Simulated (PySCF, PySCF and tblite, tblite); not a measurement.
**C6H12O2: conformers and averaged spectra**

Which conformers does C6H12O2 (`CCC1COCOC1`) populate, and what do their averaged NMR parameters look like?

Computed with tblite 0.8.0 (tight binding) and PySCF 2.14.0 (DFT, with response routines of our own); each step states its level. Atoms count from 0 throughout.

### Step 1. The molecule as given

20 atoms, charge 0, multiplicity 1; geometry from: MMFF94s geometry.

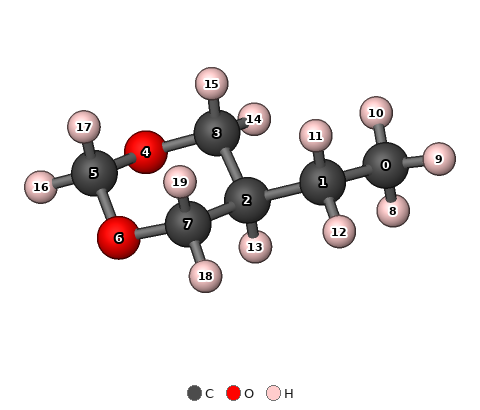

The starting geometry (carbon dark grey, oxygen red, hydrogen pink), atoms numbered.

### Step 2. GFN2-xTB relaxation, conformer 1

The job: settings as JSON, then the geometry in Å.

```
{"job": {"xc": "GFN2-xTB", "basis": "xTB", "kind": "relax"}, "charge": 0, "multiplicity": 1}
C     -2.562800     0.331300     0.452600
C     -1.476600    -0.430600    -0.273600
C     -0.061400    -0.163900     0.299600
C      0.371700     1.301400     0.122500
O      1.706900     1.460100     0.605800
C      2.596600     0.594200    -0.088400
O      2.271600    -0.768400     0.116100
C      0.974600    -1.054000    -0.373300
H     -2.542000     0.139100     1.531900
H     -3.556200     0.024200     0.081200
H     -2.482700     1.410100     0.288400
H     -1.508200    -0.196500    -1.331500
H     -1.694100    -1.505400    -0.166200
H     -0.048200    -0.391600     1.367600
H     -0.263700     1.972400     0.722900
H      0.309900     1.620200    -0.902600
H      3.605400     0.764300     0.321600
H      2.628600     0.826200    -1.156700
H      0.756500    -2.109000    -0.159200
H      0.968900    -0.935100    -1.461700
```

The run is started by

```sh
$ OMP_NUM_THREADS=1 python ens_run.py task.json out
```

One launch serves the whole session.

Output:

```text
step      E/eV     max force
  0    -737.54241    1.084
  1    -737.59952    0.300
  2    -737.60831    0.265
  3    -737.62165    0.204
  4    -737.62833    0.186
  5    -737.63251    0.121
  6    -737.63360    0.061
  7    -737.63413    0.056
  8    -737.63462    0.052
  9    -737.63519    0.065
 10    -737.63566    0.055
 11    -737.63600    0.046
 12    -737.63628    0.035
 13    -737.63628    0.035
 14    -737.63641    0.030
 15    -737.63662    0.023
 16    -737.63670    0.024
 17    -737.63683    0.019
 18    -737.63689    0.018
 19    -737.63695    0.021
 20    -737.63700    0.022
 21    -737.63706    0.018
 22    -737.63709    0.016
 23    -737.63713    0.013
 24    -737.63716    0.018
 25    -737.63720    0.015
 26    -737.63722    0.009
 27    -737.63723    0.007
 28    -737.63723    0.007
 29    -737.63724    0.007
 30    -737.63725    0.008
 31    -737.63726    0.007
 32    -737.63727    0.008
 33    -737.63729    0.013
 34    -737.63731    0.015
 35    -737.63734    0.014
 36    -737.63738    0.014
 37    -737.63742    0.014
 38    -737.63746    0.015
 39    -737.63749    0.013
 40    -737.63752    0.010
 41    -737.63754    0.011
 42    -737.63756    0.013
 43    -737.63761    0.018
 44    -737.63766    0.017
 45    -737.63770    0.013
 46    -737.63774    0.013
 47    -737.63778    0.016
 48    -737.63782    0.014
 49    -737.63784    0.010
 50    -737.63786    0.008
 51    -737.63788    0.007
 52    -737.63789    0.007
 53    -737.63789    0.007
 54    -737.63790    0.005
 55    -737.63790    0.007
 56    -737.63791    0.009
 57    -737.63792    0.009
 58    -737.63793    0.008
 59    -737.63794    0.007
 60    -737.63795    0.009
 61    -737.63796    0.009
 62    -737.63797    0.009
 63    -737.63798    0.007
 64    -737.63799    0.005
 65    -737.63799    0.006
 66    -737.63799    0.004
```

Gain 0.096 eV; displacement 0.05 Å root mean square.

**GFN2-xTB relaxation, conformer 2**

The job: settings as JSON, then the geometry in Å.

```
{"job": {"xc": "GFN2-xTB", "basis": "xTB", "kind": "relax"}, "charge": 0, "multiplicity": 1}
C      2.457500    -0.542600     0.251700
C      1.212000     0.258800     0.654900
C      0.221500     0.463900    -0.484300
C     -0.913400     1.408900    -0.040900
O     -1.725900     0.768100     0.960300
C     -2.279700    -0.445300     0.454800
O     -1.265900    -1.371800     0.077200
C     -0.433100    -0.833600    -0.942500
H      2.941100    -0.090500    -0.615600
H      2.194300    -1.577600     0.015200
H      3.170000    -0.561200     1.071900
H      1.549400     1.230400     1.029600
H      0.732800    -0.245100     1.524400
H      0.744700     0.927400    -1.333900
H     -1.546900     1.705100    -0.878000
H     -0.509200     2.322300     0.414000
H     -2.951200    -0.244400    -0.379300
H     -2.864900    -0.902500     1.260500
H     -1.050300    -0.669000    -1.837500
H      0.312100    -1.590600    -1.205700
```

Output:

```text
step      E/eV     max force
  0    -737.51417    1.327
  1    -737.57003    0.339
  2    -737.58210    0.322
  3    -737.59476    0.266
  4    -737.60446    0.216
  5    -737.60921    0.107
  6    -737.61094    0.083
  7    -737.61180    0.064
  8    -737.61235    0.041
  9    -737.61267    0.034
 10    -737.61267    0.034
 11    -737.61277    0.029
 12    -737.61294    0.020
 13    -737.61300    0.019
 14    -737.61311    0.018
 15    -737.61316    0.019
 16    -737.61321    0.017
 17    -737.61326    0.016
 18    -737.61331    0.020
 19    -737.61337    0.020
 20    -737.61342    0.018
 21    -737.61348    0.017
 22    -737.61353    0.015
 23    -737.61356    0.014
 24    -737.61359    0.013
 25    -737.61363    0.013
 26    -737.61367    0.019
 27    -737.61370    0.017
 28    -737.61373    0.012
 29    -737.61375    0.011
 30    -737.61377    0.012
 31    -737.61380    0.015
 32    -737.61385    0.017
 33    -737.61393    0.021
 34    -737.61406    0.029
 35    -737.61423    0.034
 36    -737.61440    0.037
 37    -737.61454    0.032
 38    -737.61464    0.023
 39    -737.61476    0.025
 40    -737.61488    0.034
 41    -737.61499    0.033
 42    -737.61507    0.026
 43    -737.61516    0.023
 44    -737.61527    0.028
 45    -737.61539    0.030
 46    -737.61548    0.027
 47    -737.61555    0.020
 48    -737.61563    0.025
 49    -737.61573    0.031
 50    -737.61585    0.029
 51    -737.61597    0.028
 52    -737.61607    0.019
 53    -737.61615    0.019
 54    -737.61620    0.022
 55    -737.61624    0.011
 56    -737.61627    0.011
 57    -737.61631    0.014
 58    -737.61633    0.016
 59    -737.61637    0.012
 60    -737.61638    0.008
 61    -737.61640    0.009
 62    -737.61641    0.009
 63    -737.61642    0.009
 64    -737.61643    0.009
 65    -737.61645    0.009
 66    -737.61646    0.008
 67    -737.61647    0.007
 68    -737.61648    0.006
 69    -737.61649    0.005
 70    -737.61649    0.005
 71    -737.61649    0.005
 72    -737.61650    0.004
```

Gain 0.102 eV; displacement 0.11 Å root mean square.

### Step 3. GFN2-xTB relaxation, conformer 3

The job: settings as JSON, then the geometry in Å.

```
{"job": {"xc": "GFN2-xTB", "basis": "xTB", "kind": "relax"}, "charge": 0, "multiplicity": 1}
C      2.115300     0.731900    -0.596200
C      1.656100    -0.406300     0.292800
C      0.153200    -0.587300     0.455300
C     -0.567500    -0.898000    -0.870500
O     -1.961400    -1.094100    -0.618700
C     -2.538700     0.062000    -0.029000
O     -1.941700     0.360800     1.229100
C     -0.541700     0.623600     1.096700
H      3.205600     0.767800    -0.632900
H      1.755100     1.699800    -0.214700
H      1.742800     0.606700    -1.621500
H      2.096500    -0.266600     1.298700
H      2.081900    -1.342100    -0.077600
H     -0.026100    -1.439700     1.118100
H     -0.177700    -1.824200    -1.290100
H     -0.442700    -0.112900    -1.596900
H     -3.594000    -0.137100     0.145400
H     -2.463200     0.920000    -0.700100
H     -0.142400     0.809700     2.097800
H     -0.414500     1.536800     0.511300
```

Output:

```text
step      E/eV     max force
  0    -737.50899    1.266
  1    -737.55997    0.338
  2    -737.56876    0.318
  3    -737.58101    0.269
  4    -737.58810    0.196
  5    -737.59165    0.085
  6    -737.59272    0.065
  7    -737.59327    0.055
  8    -737.59364    0.046
  9    -737.59392    0.035
 10    -737.59392    0.035
 11    -737.59404    0.032
 12    -737.59430    0.024
 13    -737.59439    0.025
 14    -737.59464    0.032
 15    -737.59480    0.032
 16    -737.59497    0.028
 17    -737.59508    0.023
 18    -737.59515    0.021
 19    -737.59520    0.015
 20    -737.59525    0.021
 21    -737.59529    0.018
 22    -737.59531    0.008
 23    -737.59532    0.008
 24    -737.59533    0.009
 25    -737.59535    0.014
 26    -737.59537    0.014
 27    -737.59539    0.011
 28    -737.59541    0.008
 29    -737.59542    0.008
 30    -737.59542    0.007
 31    -737.59543    0.006
 32    -737.59543    0.006
 33    -737.59543    0.005
 34    -737.59544    0.006
 35    -737.59544    0.004
 36    -737.59544    0.004
 37    -737.59545    0.004
 38    -737.59545    0.005
 39    -737.59545    0.005
 40    -737.59546    0.005
 41    -737.59546    0.006
 42    -737.59547    0.006
 43    -737.59547    0.007
 44    -737.59548    0.005
 45    -737.59548    0.005
 46    -737.59548    0.004
 47    -737.59549    0.005
 48    -737.59549    0.005
 49    -737.59550    0.004
```

The energy fell by 0.087 eV, and the atoms moved 0.03 Å (root mean square).

GFN2-xTB relaxation, conformer 4:

The job: settings as JSON, then the geometry in Å.

```
{"job": {"xc": "GFN2-xTB", "basis": "xTB", "kind": "relax"}, "charge": 0, "multiplicity": 1}
C     -1.597200     1.000500     0.808100
C     -1.634100    -0.087800    -0.255500
C     -0.261500    -0.686400    -0.679900
C      0.476200    -1.362600     0.451800
O      1.107300    -0.433900     1.330000
C      1.971100     0.425600     0.594000
O      1.270600     1.195400    -0.372200
C      0.654400     0.357500    -1.328900
H     -2.624500     1.325500     1.025000
H     -1.056000     1.880900     0.473500
H     -1.177000     0.650200     1.747900
H     -2.142800     0.297400    -1.133100
H     -2.264500    -0.909100     0.136000
H     -0.505000    -1.445200    -1.440400
H      1.240800    -2.036900     0.063200
H     -0.206900    -1.980600     1.073600
H      2.786800    -0.141600     0.128600
H      2.428900     1.116300     1.308100
H      1.432100    -0.144000    -1.909100
H      0.096100     0.989400    -2.023800
```

Output:

```text
step      E/eV     max force
  0    -737.46950    1.193
  1    -737.52840    0.307
  2    -737.54029    0.270
  3    -737.55341    0.227
  4    -737.56145    0.245
  5    -737.56654    0.154
  6    -737.56851    0.097
  7    -737.56961    0.092
  8    -737.57050    0.081
  9    -737.57131    0.083
 10    -737.57199    0.066
 11    -737.57263    0.068
 12    -737.57332    0.060
 13    -737.57400    0.060
 14    -737.57458    0.055
 15    -737.57506    0.042
 16    -737.57551    0.048
 17    -737.57588    0.048
 18    -737.57611    0.033
 19    -737.57611    0.033
 20    -737.57619    0.025
 21    -737.57636    0.028
 22    -737.57641    0.028
 23    -737.57651    0.020
 24    -737.57658    0.026
 25    -737.57667    0.028
 26    -737.57676    0.028
 27    -737.57685    0.021
 28    -737.57691    0.017
 29    -737.57695    0.014
 30    -737.57698    0.012
 31    -737.57699    0.010
 32    -737.57701    0.012
 33    -737.57703    0.011
 34    -737.57705    0.010
 35    -737.57706    0.010
 36    -737.57708    0.008
 37    -737.57710    0.012
 38    -737.57711    0.013
 39    -737.57713    0.009
 40    -737.57714    0.005
 41    -737.57714    0.004
 42    -737.57715    0.004
```

Gain 0.108 eV; displacement 0.05 Å root mean square.

### Step 4. GFN2-xTB relaxation, conformer 5

The job: settings as JSON, then the geometry in Å.

```
{"job": {"xc": "GFN2-xTB", "basis": "xTB", "kind": "relax"}, "charge": 0, "multiplicity": 1}
C      2.478700     0.688500    -0.466400
C      1.403900     0.124600     0.454700
C      0.238900    -0.526600    -0.281800
C     -0.509700     0.502600    -1.168200
O     -1.850700     0.056600    -1.347600
C     -2.572600     0.091100    -0.124900
O     -1.774900    -0.221800     1.018100
C     -0.760700    -1.165700     0.687600
H      3.320700     1.066800     0.118700
H      2.074200     1.520600    -1.056000
H      2.843800    -0.078200    -1.150500
H      1.042200     0.910800     1.130400
H      1.878100    -0.632700     1.114600
H      0.635100    -1.325600    -0.921600
H     -0.032300     0.579700    -2.138900
H     -0.519600     1.501500    -0.707400
H     -3.396500    -0.615500    -0.186300
H     -2.992000     1.086000     0.019000
H     -1.238500    -2.050100     0.238300
H     -0.273200    -1.501900     1.611000
```

Output:

```text
step      E/eV     max force
  0    -737.36821    1.084
  1    -737.41101    0.392
  2    -737.42646    0.349
  3    -737.44611    0.380
  4    -737.45749    0.230
  5    -737.46310    0.121
  6    -737.46524    0.089
  7    -737.46663    0.074
  8    -737.46751    0.062
  9    -737.46803    0.043
 10    -737.46832    0.039
 11    -737.46832    0.039
 12    -737.46843    0.031
 13    -737.46866    0.026
 14    -737.46874    0.029
 15    -737.46885    0.028
 16    -737.46893    0.021
 17    -737.46900    0.018
 18    -737.46904    0.014
 19    -737.46908    0.016
 20    -737.46910    0.012
 21    -737.46913    0.012
 22    -737.46916    0.009
 23    -737.46918    0.011
 24    -737.46920    0.012
 25    -737.46922    0.009
 26    -737.46923    0.007
 27    -737.46924    0.008
 28    -737.46926    0.009
 29    -737.46927    0.010
 30    -737.46928    0.008
 31    -737.46929    0.008
 32    -737.46930    0.008
 33    -737.46931    0.007
 34    -737.46931    0.008
 35    -737.46932    0.009
 36    -737.46934    0.010
 37    -737.46936    0.013
 38    -737.46938    0.012
 39    -737.46939    0.007
 40    -737.46940    0.006
 41    -737.46941    0.005
 42    -737.46941    0.005
 43    -737.46941    0.004
```

Relaxing gained 0.101 eV and moved the atoms by 0.04 Å on average (rms).

### Step 5. DFT optimisation, start 1: PBE0-D3(BJ)/def2-SVP

The job: settings as JSON, then the geometry in Å.

```
{"job": {"kind": "geom", "xc": "PBE0", "basis": "def2-SVP", "d3": "d3bj", "grid": 1, "maxiter": 40}, "charge": 0, "multiplicity": 1}
C     -2.580525     0.314629     0.473023
C     -1.471061    -0.415362    -0.275090
C     -0.082982    -0.152218     0.306821
C      0.383386     1.295415     0.105931
O      1.713437     1.464687     0.559617
C      2.584925     0.586300    -0.080508
O      2.267519    -0.754706     0.129392
C      0.971440    -1.052275    -0.351763
H     -2.565180     0.052234     1.527943
H     -3.549931     0.038380     0.065524
H     -2.469257     1.391659     0.383199
H     -1.483168    -0.117417    -1.326353
H     -1.661336    -1.490487    -0.234893
H     -0.082592    -0.361915     1.381289
H     -0.214248     1.998489     0.686644
H      0.320088     1.558989    -0.962961
H      3.575878     0.751250     0.346875
H      2.596963     0.800326    -1.172040
H      0.799171    -2.104721    -0.120165
H      0.942326    -0.914338    -1.445522
```

Output:

```text
step      E/eV     max force
  0    -10492.28949   0.8083
  1    -10492.33095   0.1804
  2    -10492.33167   0.0328
  3    -10492.33213   0.0190
```

Run time: 47 s. Hardware: 1 thread of Arm Neoverse V2, shared host; peak memory 0.71 GiB.

Relaxing gained 0.043 eV and moved the atoms by 0.04 Å on average (rms).

### Step 6. DFT optimisation, start 2: PBE0-D3(BJ)/def2-SVP

The job: settings as JSON, then the geometry in Å.

```
{"job": {"kind": "geom", "xc": "PBE0", "basis": "def2-SVP", "d3": "d3bj", "grid": 1, "maxiter": 40}, "charge": 0, "multiplicity": 1}
C      2.494872    -0.479861     0.223734
C      1.207662     0.199487     0.673829
C      0.222164     0.432152    -0.475655
C     -0.897224     1.392479    -0.047781
O     -1.730039     0.799804     0.929693
C     -2.281135    -0.392216     0.462619
O     -1.324387    -1.346152     0.121745
C     -0.468449    -0.871890    -0.900213
H      2.981020     0.101266    -0.557678
H      2.301432    -1.477997    -0.160516
H      3.181579    -0.568215     1.062063
H      1.453963     1.164841     1.121889
H      0.714762    -0.405930     1.436140
H      0.747250     0.858623    -1.335847
H     -1.503055     1.670549    -0.926243
H     -0.496549     2.298203     0.410183
H     -2.930280    -0.183953    -0.416556
H     -2.875018    -0.811131     1.277564
H     -1.052949    -0.697774    -1.818658
H      0.249233    -1.671605    -1.083350
```

Output:

```text
step      E/eV     max force
  0    -10492.28703   0.8747
  1    -10492.32518   0.2385
  2    -10492.32501   0.0970
  3    -10492.32697   0.0262
  4    -10492.32760   0.0925
  5    -10492.32780   0.0433
  6    -10492.32806   0.0148
```

Wall time 81 s (1 thread of Arm Neoverse V2, shared host); peak memory 0.72 GiB.

The energy fell by 0.041 eV, and the atoms moved 0.09 Å (root mean square).

### Step 7. DFT optimisation, start 3: PBE0-D3(BJ)/def2-SVP

The job: settings as JSON, then the geometry in Å.

```
{"job": {"kind": "geom", "xc": "PBE0", "basis": "def2-SVP", "d3": "d3bj", "grid": 1, "maxiter": 40}, "charge": 0, "multiplicity": 1}
C      2.108981     0.733587    -0.594052
C      1.666918    -0.415162     0.307098
C      0.153817    -0.589084     0.457795
C     -0.571487    -0.890063    -0.859586
O     -1.955844    -1.073088    -0.621424
C     -2.514257     0.049829    -0.012527
O     -1.936870     0.360526     1.217763
C     -0.551397     0.621954     1.080851
H      3.195440     0.767723    -0.630294
H      1.756285     1.689283    -0.215821
H      1.743887     0.601107    -1.608926
H      2.089761    -0.263603     1.303081
H      2.076235    -1.348524    -0.086615
H     -0.028170    -1.440908     1.123369
H     -0.216613    -1.818196    -1.310870
H     -0.433362    -0.061575    -1.570953
H     -3.564739    -0.179323     0.176965
H     -2.430006     0.924326    -0.695142
H     -0.181624     0.828995     2.086558
H     -0.412105     1.512875     0.449693
```

Output:

```text
step      E/eV     max force
  0    -10492.23951   0.7652
  1    -10492.27959   0.1714
  2    -10492.28072   0.0210
```

Wall time 35 s (1 thread of Arm Neoverse V2, shared host); peak memory 0.71 GiB.

Gain 0.041 eV; displacement 0.03 Å root mean square.

### Step 8. DFT optimisation, start 4: PBE0-D3(BJ)/def2-SVP

The job: settings as JSON, then the geometry in Å.

```
{"job": {"kind": "geom", "xc": "PBE0", "basis": "def2-SVP", "d3": "d3bj", "grid": 1, "maxiter": 40}, "charge": 0, "multiplicity": 1}
C     -1.569141     0.988990     0.799824
C     -1.648074    -0.104469    -0.258435
C     -0.293576    -0.684705    -0.686747
C      0.469688    -1.353488     0.467617
O      1.099545    -0.416868     1.319469
C      1.936014     0.435718     0.603405
O      1.259566     1.189670    -0.352274
C      0.640397     0.361031    -1.316440
H     -2.570774     1.339675     1.041150
H     -0.983287     1.829696     0.438914
H     -1.103873     0.613094     1.706749
H     -2.140913     0.292701    -1.150251
H     -2.262544    -0.927254     0.117685
H     -0.490151    -1.452627    -1.443592
H      1.234714    -2.028861     0.049342
H     -0.203525    -1.930621     1.103722
H      2.742415    -0.154209     0.113670
H      2.365609     1.138682     1.320092
H      1.421038    -0.157743    -1.897642
H      0.091726     1.032268    -1.979294
```

Output:

```text
step      E/eV     max force
  0    -10492.26749   0.6830
  1    -10492.30580   0.1224
  2    -10492.30690   0.0150
```

It took 36 s on 1 thread of Arm Neoverse V2, shared host; peak memory 0.74 GiB.

Gain 0.039 eV; displacement 0.04 Å root mean square.

### Step 9. DFT optimisation, start 5: PBE0-D3(BJ)/def2-SVP

The job: settings as JSON, then the geometry in Å.

```
{"job": {"kind": "geom", "xc": "PBE0", "basis": "def2-SVP", "d3": "d3bj", "grid": 1, "maxiter": 40}, "charge": 0, "multiplicity": 1}
C      2.474869     0.697143    -0.463999
C      1.418173     0.113716     0.466796
C      0.262633    -0.541082    -0.291107
C     -0.509777     0.479804    -1.150473
O     -1.850229     0.063152    -1.325381
C     -2.556839     0.096218    -0.120119
O     -1.771066    -0.210449     0.994755
C     -0.771680    -1.157050     0.673787
H      3.305476     1.095351     0.113840
H      2.062628     1.500738    -1.068332
H      2.858841    -0.071807    -1.130723
H      1.019210     0.897485     1.114192
H      1.884327    -0.639981     1.105795
H      0.656729    -1.333612    -0.933956
H     -0.093656     0.563883    -2.154176
H     -0.491957     1.465750    -0.664612
H     -3.382415    -0.625970    -0.238567
H     -2.970884     1.100283     0.073807
H     -1.236453    -2.042869     0.219247
H     -0.313080    -1.440024     1.621953
```

Output:

```text
step      E/eV     max force
  0    -10492.06158   0.8542
  1    -10492.10439   0.1979
  2    -10492.10499   0.0486
  3    -10492.10600   0.0266
  4    -10492.10622   0.0079
```

It took 60 s on 1 thread of Arm Neoverse V2, shared host; peak memory 0.72 GiB.

Gain 0.045 eV; displacement 0.06 Å root mean square.

[end of part 1 of 4]
